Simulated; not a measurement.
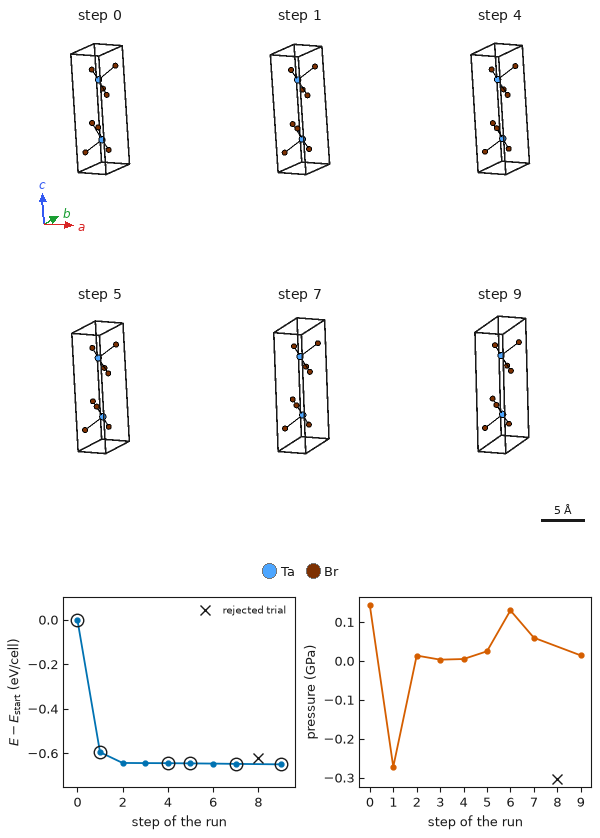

Frames of a relaxation of solid TaBr$_{4}$ (a generated structure, set up in P1) (coarse preliminary run), marked on the history of the run. The picture is a ball-and-stick view of the cell of the calculation, seen slightly off an axis.

Computed with DFT PBE, scalar-relativistic, plane waves, PAW.

Input
```yaml
crystal:
  lattice:
    - [0.0066096515, -0.0057987268, 3.5775432022]
    - [4.779461518, -5.5922402283, 0.0181720776]
    - [9.6742215951, 11.2827153788, -0.0005318696]
  atoms:
    - { symbol: Ta, position: [0.5051021063, 0.4887377158, 0.2419845713] }
    - { symbol: Ta, position: [0.5103102454, 0.4981946309, 0.7481000028] }
    - { symbol: Br, position: [0.5290212596, 0.717360132, 0.137140889] }
    - { symbol: Br, position: [0.4467725214, 0.7298044036, 0.6516770369] }
    - { symbol: Br, position: [0.0287234751, 0.3206627256, 0.1420882105] }
    - { symbol: Br, position: [-0.0504512481, 0.2878038159, 0.6460422621] }
    - { symbol: Br, position: [0.0139388278, 0.6917978609, 0.3575849807] }
    - { symbol: Br, position: [-0.0360539285, 0.7074459027, 0.8563527705] }
    - { symbol: Br, position: [0.5621490803, 0.2982420708, 0.3649310263] }
    - { symbol: Br, position: [0.4904876608, 0.2599507417, 0.8540982498] }
basis:
  ecutwfc: 420
kpoints:
  mp_grid: { grid: [6, 4, 2] }
hamiltonian:
  xc: pbe
scf:
  occupations: { method: gaussian, width: 0.2 }
  lower_state_search: "off"
output:
  forces: true
  stress: true
  eigenvalues: true
relax:
  adjacent_minimum: "off"
  f_tol: 0.025
  max_steps: 60
  cell: { stress_tol: 0.25 }
```

Run as
```bash
dft run input.yaml --threads 1 --pin off --max-ram 3072MiB --backend cpu --events-out ev --progress --plain --runs-dir out
```

**What happens along the run?**

The run was cut off at its time limit before the relaxation converged, so the last structure is only a point on the way. The atom that moves furthest relative to the cell is Br9 (0.43 Å along [−3 −2 0]). Largest moves by element: Br 0.43 Å, Ta 0.20 Å. The drawn cell changes as follows: a 3.578 → 3.544 Å (−0.9 %), b 7.356 → 7.400 Å (+0.6 %), c 14.862 → 14.554 Å (−2.1 %), α 98.9° → 88.2°, β 90.0° → 90.3°, γ 89.7° → 90.6°; the volume changes by −1.3 %. Some distances before and after: Ta2–Br6 2.833 → 2.643 Å, Ta1–Br5 2.468 → 2.642 Å, Ta1–Br7 2.781 → 2.642 Å, Ta2–Br6 (another image) 2.533 → 2.642 Å. Among the angles between lasting bonds that change: Br5–Ta1–Br9 102.2° → 90.1°, Br7–Ta1–Br9 78.6° → 89.9°, Br3–Ta1–Br9 169.3° → 179.9°. The space group stays P1 (No. 1). The energy falls by 0.650 eV per cell of the calculation in 8 accepted moves (9 points after the start). Largest force component: 2.6 eV/Å at the start, 0.038 eV/Å at the end. The pressure goes from 0.14 to 0.01 GPa. The line search rejected the trial step at point 8 of the run. From step 0 to 1: Br5 moves most (0.20 Å), volume −0.6 %, energy −0.595 eV per cell of the calculation. From step 1 to 4: Br atoms move most (0.10 Å), volume −0.6 %, energy −49.4 meV per cell of the calculation. From step 4 to 5: Br4 moves most (0.07 Å), volume +0.1 %, energy −0.8 meV per cell of the calculation. From step 5 to 7: Br4 moves most (0.15 Å), energy −2.3 meV per cell of the calculation. From step 7 to 9: Br10 moves most (0.08 Å), volume −0.3 %, energy −2.1 meV per cell of the calculation.

```json
{"step": "0", "E − E(0), meV/atom": "0.00", "largest force component, eV/Å": "2.5813", "pressure, GPa": "0.14", "volume, Å³/atom": "38.646", "note": ""}
{"step": "1", "E − E(0), meV/atom": "-59.48", "largest force component, eV/Å": "0.4715", "pressure, GPa": "-0.27", "volume, Å³/atom": "38.431", "note": ""}
{"step": "2", "E − E(0), meV/atom": "-64.32", "largest force component, eV/Å": "0.0382", "pressure, GPa": "0.01", "volume, Å³/atom": "38.225", "note": ""}
{"step": "3", "E − E(0), meV/atom": "-64.38", "largest force component, eV/Å": "0.0041", "pressure, GPa": "0.00", "volume, Å³/atom": "38.198", "note": ""}
{"step": "4", "E − E(0), meV/atom": "-64.43", "largest force component, eV/Å": "0.0255", "pressure, GPa": "0.01", "volume, Å³/atom": "38.211", "note": ""}
{"step": "5", "E − E(0), meV/atom": "-64.51", "largest force component, eV/Å": "0.0540", "pressure, GPa": "0.02", "volume, Å³/atom": "38.251", "note": ""}
{"step": "6", "E − E(0), meV/atom": "-64.61", "largest force component, eV/Å": "0.0732", "pressure, GPa": "0.13", "volume, Å³/atom": "38.272", "note": ""}
{"step": "7", "E − E(0), meV/atom": "-64.74", "largest force component, eV/Å": "0.0401", "pressure, GPa": "0.06", "volume, Å³/atom": "38.280", "note": ""}
{"step": "8", "E − E(0), meV/atom": "-62.03", "largest force component, eV/Å": "0.1851", "pressure, GPa": "-0.30", "volume, Å³/atom": "38.045", "note": "rejected"}
{"step": "9", "E − E(0), meV/atom": "-64.95", "largest force component, eV/Å": "0.0382", "pressure, GPa": "0.01", "volume, Å³/atom": "38.147", "note": ""}
```

Cost: the PBE cell relaxation behind this (10 atoms in its input) was stopped at its time limit after 9.6 min of wall time on one thread of Arm Neoverse V1, with a peak memory of 0.7 GiB. The host was shared with other jobs. The program was a development build.
